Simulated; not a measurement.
AcScSi: geometry relaxation (part 1 of 2)

- system: AcScSi (I4/mmm, 6 atoms in the cell)
- method: DFT PBE, scalar-relativistic, plane waves, PAW, no spin polarisation

The structure was built on a prototype by a generator; it need not be a known phase. It belongs to a series of runs on one base structure; here: volume 34.887 Å³/atom. Figures and captions count atoms from 1; the log counts them from 0 in places.

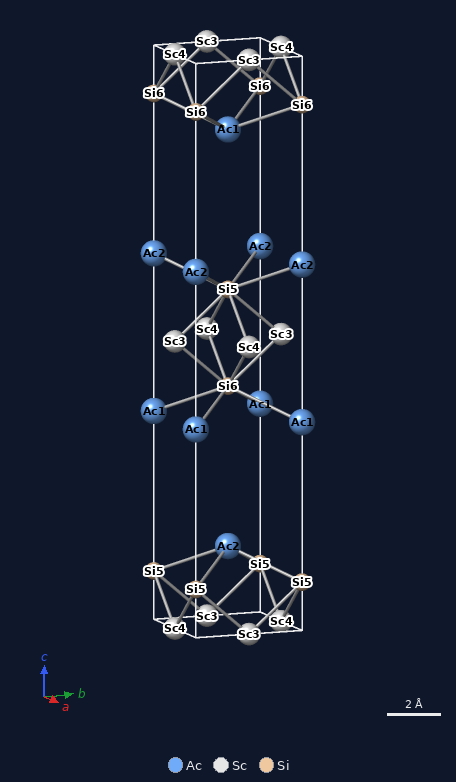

The input geometry (ball-and-stick view of the cell 2 times as large as that of the calculation, set on its symmetry axes, seen slightly off an axis; atoms are numbered from 1 in the order of the input).

### Input file
```yaml
crystal:
  lattice:
    - [-2.1720981033, 2.1720981033, 11.0917792491]
    - [2.1720981033, -2.1720981033, 11.0917792491]
    - [2.1720981033, 2.1720981033, -11.0917792491]
  atoms:
    - { symbol: Ac, position: [0.3627615761, 0.3627615761, 0.0] }
    - { symbol: Ac, position: [0.6372384239, 0.6372384239, 0.0] }
    - { symbol: Sc, position: [0.5, 0.0, 0.5] }
    - { symbol: Sc, position: [0.0, 0.5, 0.5] }
    - { symbol: Si, position: [0.0841796705, 0.0841796705, 0.0] }
    - { symbol: Si, position: [0.9158203295, 0.9158203295, 0.0] }
basis:
  ecutwfc: 600
  ecutrho_ratio: 5
kpoints:
  mp_grid: { grid: [6, 6, 6] }
hamiltonian:
  xc: pbe
scf:
  occupations: { method: gaussian, width: 0.05 }
output:
  forces: true
  stress: true
  eigenvalues: true
relax:
  f_tol: 0.01
  max_steps: 40
  cell: { stress_tol: 0.1, fix: [volume] }
```

Run on 8 threads of an x86-64 CPU, shared host.

Command:
```bash
dft run input.yaml --threads 8 --pin off --max-ram 12288MiB --backend cpu --events-out ev --progress --plain --runs-dir out
```

### Log
```
basis.fft_grid_basis auto: the FFT boxes are laid along the combinations [[1, 0, 1], [0, 1, 1], [0, 0, 1]] of the cell's own vectors, 4.344, 4.344 and 11.509 Å long. The dense box has 40×40×108 points. Along the cell's own vectors, as sized, it would have 108×108×108, 7.29 times as many. Of the 16 symmetry operations that the crystal satisfies within crystal.symmetry.tolerance (time reversal apart; of a slab, those that keep its plane) the dense box along the cell's own vectors carries 16, and the one as laid loses 12 of those. basis.fft_grid_basis: typed keeps the cell's own vectors: state it where this run's energies or levels are differenced outside the engine with another run's, or held beside a run that keeps those vectors.
Engine: dft, x86_64-unknown-linux-gnu
Pseudopotentials: kind: paw
Pseudopotential: Ac, paw, valence charge 21, recommended cutoff 590 eV (normal), Ac.paw
Pseudopotential: Sc, paw, valence charge 11, recommended cutoff 420 eV (normal), Sc.paw
Pseudopotential: Si, paw, valence charge 4, recommended cutoff 420 eV (normal), Si.paw
Functional definition: PBE
  parameter kappa = 0.804
  parameter beta = 0.06672455060314922
  exchange = pbe_x(kappa = kappa, mu = beta*pi^2/3)
  correlation = pbe_c(beta = beta)
Crystal: 6 atoms, lattice volume = 209.325 Å³
Basis set: ecut = 600 eV, 6965 PW (Γ), FFT grids on a1+a3, a2+a3, a3, exchange–correlation on 80×80×216 points (8 copies of the dense FFT grid, shifted against one another)
Bands: 44, of which v1, the nominal top of the filled ones, is band 36 counted from 1 (35 counted from 0)
Symmetry: 16 space group operations
Space group: I4/mmm (ITA 139), of the structure as read, at distance tolerance 5.9e-5 Å
k-points: 30 of 216
Non-local potential: Ac, projectors of the file, l = 0: 3, l = 1: 3, l = 2: 3, l = 3: 3
Non-local potential: Sc, projectors of the file, l = 0: 3, l = 1: 2, l = 2: 3, l = 3: 1
Non-local potential: Si, projectors of the file, l = 0: 2, l = 1: 2, l = 2: 2
PAW form: soft (Blöchl's): semilocal exchange-correlation on the pseudo side does not see the compensation charge
PAW one-centre angular grid: Ac, 590 points (default); XC on 64 Gauss nodes
PAW one-centre angular grid: Sc, 590 points (default); XC on 64 Gauss nodes
PAW one-centre angular grid: Si, 110 points (default); XC on 64 Gauss nodes
Initial density: superposition of atomic densities (chi_scale 0.1, normalization cell, long waves kept (reshape's long-wave potential 0.40 eV rms))
Initial wavefunctions: pseudopotential atomic-orbital guess
Functional: x = pbe(κ = 0.804, μ = 0.2195149727645171), c = pbe(β = 0.06672455060314922)
SCF iter   1: F=—  HF=-37616.262010 eV  |F-HF|=—  |Δ(HF+E_count)|=         —  Δρ=2.54e-2  dr2=7.50e0  ethr=3.10e-3  ⟨swp⟩=8.6  Hψ=5546  notcnv=0
preconditioner: auto → LDOS  [metal: Δε(μ)=0.006 eV  Ē_g=4.400 eV  σ=0.050 eV  W_gap=0.07  n_scr=44 (ndim 8)  ℏωp=11.5 eV  f_vac=0.085  D(μ)=8.52/eV (n_scr^D=68)  β→1.0]
SCF iter   2: F=—  HF=-37614.992064 eV  |F-HF|=—  |Δ(HF+E_count)|=    1.27e0  Δρ=1.22e-2  dr2=2.80e-1  ethr=3.10e-3  ⟨swp⟩=3.7  Hψ=2734  notcnv=0  defer=71
SCF iter   3: F=—  HF=-37615.060317 eV  |F-HF|=—  |Δ(HF+E_count)|=   6.83e-2  Δρ=5.81e-3  dr2=9.83e-2  ethr=3.89e-4  ⟨swp⟩=3.9  Hψ=2436  notcnv=0  defer=72
SCF iter   4: F=—  HF=-37615.045682 eV  |F-HF|=—  |Δ(HF+E_count)|=   1.46e-2  Δρ=1.59e-3  dr2=5.72e-3  ethr=1.36e-4  ⟨swp⟩=3.2  Hψ=2409  notcnv=0  defer=72
SCF iter   5: F=—  HF=-37615.046255 eV  |F-HF|=—  |Δ(HF+E_count)|=   5.73e-4  Δρ=4.41e-4  dr2=8.71e-4  ethr=7.94e-6  ⟨swp⟩=2.3  Hψ=2104  notcnv=0  defer=72
SCF iter   6: F=—  HF=-37615.046222 eV  |F-HF|=—  |Δ(HF+E_count)|=   3.27e-5  Δρ=1.08e-4  dr2=8.92e-5  ethr=1.21e-6  ⟨swp⟩=2.0  Hψ=1560  notcnv=0  defer=72
SCF iter   7: F=—  HF=-37615.046271 eV  |F-HF|=—  |Δ(HF+E_count)|=   4.83e-5  Δρ=4.87e-5  dr2=5.74e-6  ethr=1.24e-7  ⟨swp⟩=2.0  Hψ=1538  notcnv=0  defer=72
SCF iter   8: F=—  HF=-37615.046271 eV  |F-HF|=—  |Δ(HF+E_count)|=   3.38e-7  Δρ=9.13e-6  dr2=3.23e-7  ethr=7.97e-9  ⟨swp⟩=2.8  Hψ=2360  notcnv=0  defer=72
SCF iter   9: F=-37615.046271 eV  HF=-37615.046271 eV  |F-HF|=1.27e-8  |Δ(HF+E_count)|=   6.00e-8  Δρ=3.22e-6  dr2=2.31e-8  ethr=1.39e-10  ⟨swp⟩=15.6  Hψ=7471  notcnv=0
SCF 1 converged in 9 iterations: F = -37615.046271 eV  dr2 = 2.31e-8
  greatest PAW one-centre occupation: 0.998 electrons in one spin orbital (limit 2), on the Sc atom at site 3 (counted from 0), in its partial waves of l = 0
relax step   1: F+E_penalty+E_count = -37615.04627106 eV  Δ(F+E_penalty+E_count) = +0.000e0 eV  max|allowed force component| = 9.895e-2 eV/Å  Δτ_max = 0.0000 Å  P = -1.785 GPa  Ω = 209.325 Å³  fix = [volume]  reactions: volume -1.785 GPa  (9 SCF iters, dr2 threshold 1.00e-7 eV, accepted)
Basis set: ecut = 600 eV, 6973 PW (Γ), FFT grids on a1+a3, a2+a3, a3, exchange–correlation on 80×80×216 points (8 copies of the dense FFT grid, shifted against one another)
Initial density: handed on by an earlier stage of this run
Initial wavefunctions: those handed on with the density
iter 1 solved again at ethr=1.67e-4 eV; its pass at ethr=3.10e-3 eV (dr2=1.20e-1 eV) is discarded
SCF iter   1: F=—  HF=-37615.057479 eV  |F-HF|=—  |Δ(HF+E_count)|=         —  Δρ=2.60e-3  dr2=1.31e-1  ethr=1.67e-4  ⟨swp⟩=1.8  Hψ=6771  notcnv=0
preconditioner: auto → Kerker (q_TF=auto, 2.284 Å⁻¹)  [metal: Δε(μ)=0.055 eV  Ē_g=3.852 eV  σ=0.050 eV  W_gap=0.45  n_scr=44 (ndim 8)  ℏωp=11.5 eV  f_vac=0.003  D(μ)=3.56/eV (n_scr^D=22)]
SCF iter   2: F=—  HF=-37615.051797 eV  |F-HF|=—  |Δ(HF+E_count)|=   5.68e-3  Δρ=1.21e-3  dr2=2.42e-2  ethr=1.67e-4  ⟨swp⟩=2.4  Hψ=1619  notcnv=0
SCF iter   3: F=—  HF=-37615.050311 eV  |F-HF|=—  |Δ(HF+E_count)|=   1.49e-3  Δρ=4.54e-4  dr2=6.03e-3  ethr=3.37e-5  ⟨swp⟩=1.5  Hψ=1347  notcnv=0
SCF iter   4: F=—  HF=-37615.049924 eV  |F-HF|=—  |Δ(HF+E_count)|=   3.87e-4  Δρ=1.69e-4  dr2=8.72e-5  ethr=8.38e-6  ⟨swp⟩=1.9  Hψ=1413  notcnv=0
SCF iter   5: F=—  HF=-37615.049983 eV  |F-HF|=—  |Δ(HF+E_count)|=   5.90e-5  Δρ=8.47e-5  dr2=8.33e-5  ethr=1.21e-7  ⟨swp⟩=2.6  Hψ=1899  notcnv=0
SCF iter   6: F=—  HF=-37615.049979 eV  |F-HF|=—  |Δ(HF+E_count)|=   4.24e-6  Δρ=2.26e-5  dr2=3.30e-6  ethr=1.16e-7  ⟨swp⟩=2.0  Hψ=1461  notcnv=0
SCF iter   7: F=—  HF=-37615.049979 eV  |F-HF|=—  |Δ(HF+E_count)|=   4.57e-8  Δρ=1.05e-5  dr2=8.94e-7  ethr=8.33e-10  ⟨swp⟩=9.3  Hψ=6456  notcnv=0
SCF iter   8: F=-37615.049979 eV  HF=-37615.049979 eV  |F-HF|=1.89e-8  |Δ(HF+E_count)|=   1.62e-8  Δρ=2.02e-6  dr2=3.41e-8  ethr=8.33e-10  ⟨swp⟩=5.7  Hψ=3955  notcnv=0
SCF 2 converged in 8 iterations: F = -37615.049979 eV  dr2 = 3.41e-8
relax step   2: F+E_penalty+E_count = -37615.04997885 eV  Δ(F+E_penalty+E_count) = -3.708e-3 eV  max|allowed force component| = 5.861e-2 eV/Å  Δτ_max = 0.0497 Å  P = -2.461 GPa  Ω = 209.325 Å³  energy of the carried Pulay correction = -6.027e-19 eV  fix = [volume]  reactions: volume -2.461 GPa  (8 SCF iters, dr2 threshold 6.00e-7 eV, accepted)
Basis set: ecut = 600 eV, 6987 PW (Γ), FFT grids on a1+a3, a2+a3, a3, exchange–correlation on 80×80×216 points (8 copies of the dense FFT grid, shifted against one another)
iter 1 solved again at ethr=1.40e-5 eV; its pass at ethr=3.10e-3 eV (dr2=1.01e-2 eV) is discarded
SCF iter   1: F=—  HF=-37615.052178 eV  |F-HF|=—  |Δ(HF+E_count)|=         —  Δρ=6.81e-4  dr2=1.05e-2  ethr=1.40e-5  ⟨swp⟩=2.5  Hψ=6586  notcnv=0
preconditioner: auto → Kerker (q_TF=auto, 2.284 Å⁻¹)  [metal: Δε(μ)=0.022 eV  Ē_g=3.851 eV  σ=0.050 eV  W_gap=0.25  n_scr=44 (ndim 8)  ℏωp=11.5 eV  f_vac=0.002  D(μ)=5.58/eV (n_scr^D=42)]
SCF iter   2: F=—  HF=-37615.051670 eV  |F-HF|=—  |Δ(HF+E_count)|=   5.08e-4  Δρ=2.92e-4  dr2=8.27e-4  ethr=1.40e-5  ⟨swp⟩=1.8  Hψ=1359  notcnv=0
SCF iter   3: F=—  HF=-37615.051591 eV  |F-HF|=—  |Δ(HF+E_count)|=   7.90e-5  Δρ=1.32e-4  dr2=4.37e-4  ethr=1.15e-6  ⟨swp⟩=1.9  Hψ=1455  notcnv=0
SCF iter   4: F=—  HF=-37615.051553 eV  |F-HF|=—  |Δ(HF+E_count)|=   3.81e-5  Δρ=3.86e-5  dr2=4.60e-6  ethr=6.07e-7  ⟨swp⟩=2.0  Hψ=1474  notcnv=0
SCF iter   5: F=—  HF=-37615.051604 eV  |F-HF|=—  |Δ(HF+E_count)|=   5.05e-5  Δρ=1.81e-5  dr2=1.92e-6  ethr=6.39e-9  ⟨swp⟩=2.2  Hψ=2084  notcnv=0
SCF iter   6: F=-37615.051604 eV  HF=-37615.051604 eV  |F-HF|=1.02e-7  |Δ(HF+E_count)|=   9.61e-8  Δρ=4.58e-6  dr2=1.33e-7  ethr=3.08e-10  ⟨swp⟩=6.9  Hψ=6171  notcnv=0
SCF 3 converged in 6 iterations: F = -37615.051604 eV  dr2 = 1.33e-7
relax step   3: F+E_penalty+E_count = -37615.05160354 eV  Δ(F+E_penalty+E_count) = -1.625e-3 eV  max|allowed force component| = 8.003e-3 eV/Å  Δτ_max = 0.0081 Å  P = -2.395 GPa  Ω = 209.325 Å³  energy of the carried Pulay correction = -1.808e-18 eV  fix = [volume]  reactions: volume -2.395 GPa  (6 SCF iters, dr2 threshold 2.22e-7 eV, accepted)
Initial wavefunctions: pseudopotential atomic-orbital guess (no wavefunctions were taken with the density)
iter 1 solved again at ethr=5.48e-7 eV; its pass at ethr=3.10e-3 eV (dr2=3.94e-4 eV) is discarded
SCF iter   1: F=—  HF=-37615.051478 eV  |F-HF|=—  |Δ(HF+E_count)|=         —  Δρ=4.23e-5  dr2=2.84e-7  ethr=5.48e-7  ⟨swp⟩=3.6  Hψ=9166  notcnv=0
eigensolver tolerance schedule: the retry pair's looser diagonalisation over-reported the residual by 1388.10 of it (diagonalisation noise at 0.32 of the residual, at the tolerance the schedule requests for it); recorded, not acted on — ethr = c·dr2/N_el stays at c = 1.0e-1
preconditioner: auto → Kerker (q_TF=auto, 2.284 Å⁻¹)  [metal: Δε(μ)=0.019 eV  Ē_g=3.851 eV  σ=0.050 eV  W_gap=0.21  n_scr=44 (ndim 8)  ℏωp=11.5 eV  f_vac=0.003  D(μ)=5.02/eV (n_scr^D=34)]
SCF iter   2: F=—  HF=-37615.051585 eV  |F-HF|=—  |Δ(HF+E_count)|=   1.07e-4  Δρ=2.12e-5  dr2=3.65e-8  ethr=3.94e-10  ⟨swp⟩=3.5  Hψ=3217  notcnv=0
SCF iter   3: F=—  HF=-37615.051601 eV  |F-HF|=—  |Δ(HF+E_count)|=   1.60e-5  Δρ=8.72e-6  dr2=1.65e-8  ethr=5.08e-11  ⟨swp⟩=2.0  Hψ=1479  notcnv=0
SCF iter   4: F=—  HF=-37615.051605 eV  |F-HF|=—  |Δ(HF+E_count)|=   3.15e-6  Δρ=1.15e-6  dr2=7.11e-9  ethr=2.29e-11  ⟨swp⟩=1.8  Hψ=1377  notcnv=0
SCF iter   5: F=—  HF=-37615.051605 eV  |F-HF|=—  |Δ(HF+E_count)|=   3.96e-8  Δρ=4.89e-7  dr2=2.08e-9  ethr=9.87e-12  ⟨swp⟩=1.8  Hψ=1370  notcnv=0
SCF iter   6: F=-37615.051605 eV  HF=-37615.051605 eV  |F-HF|=3.64e-11  |Δ(HF+E_count)|=   2.75e-9  Δρ=9.21e-8  dr2=2.81e-11  ethr=1.00e-12  ⟨swp⟩=6.0  Hψ=5600  notcnv=0
SCF 4 converged in 6 iterations: F = -37615.051605 eV  dr2 = 2.81e-11
  greatest PAW one-centre occupation: 0.998 electrons in one spin orbital (limit 2), on the Sc atom at site 2 (counted from 0), in its partial waves of l = 0
relax step   4: F+E_penalty+E_count = -37615.05160457 eV  Δ(F+E_penalty+E_count) = -1.031e-6 eV  max|allowed force component| = 8.008e-3 eV/Å  Δτ_max = 0.0000 Å  P = -2.394 GPa  Ω = 209.325 Å³  fix = [volume]  reactions: volume -2.394 GPa  stress off target by 1.63e-2 GPa on what of the cell is left free  SCF on the basis re-selected at this cell (its energy is not comparable with the rows above)  (6 SCF iters)
```

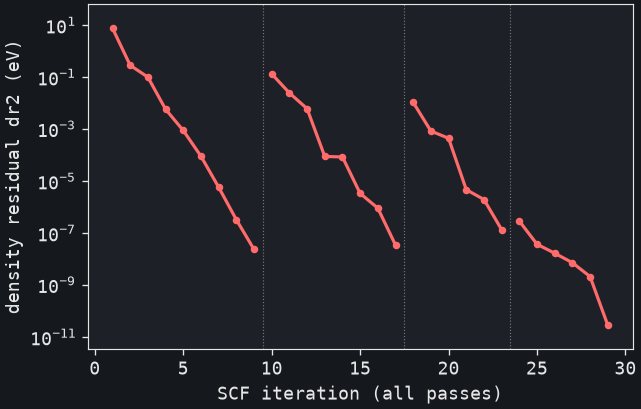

Convergence of the self-consistent field: density residual dr2 against the SCF iteration. The dotted lines part the SCF passes of the relaxation: geometry steps, rejected trials and re-solves on a re-selected basis. The passes take 9, 8, 6 and 6 iterations.

The PBE fixed-volume relaxation behind this (6 atoms in its input) took 16 s of wall time on 8 threads (processor not recorded). The program was a development build.
